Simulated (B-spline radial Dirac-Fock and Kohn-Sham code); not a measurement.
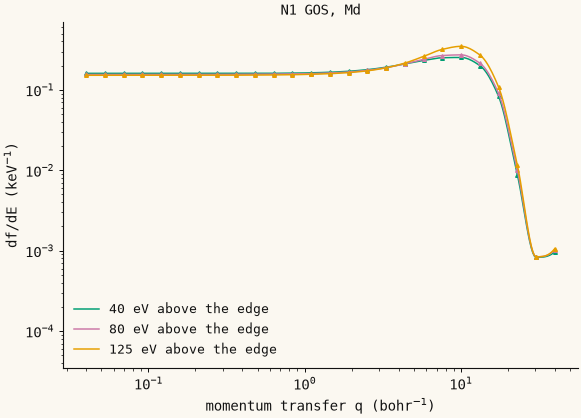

The generalised oscillator strength of one subshell against momentum transfer, at the energies in the key. It refers to neutral mendelevium, N1 (4s) edge at 1997.1 eV (a computed orbital energy). Level of theory: first Born approximation, a Dirac–Hartree–Slater potential with a Latter tail, continuum alone (no white lines); calculated with a B-spline radial code.

> What is the optical limit 125 eV above the edge?

0.152 keV⁻¹.
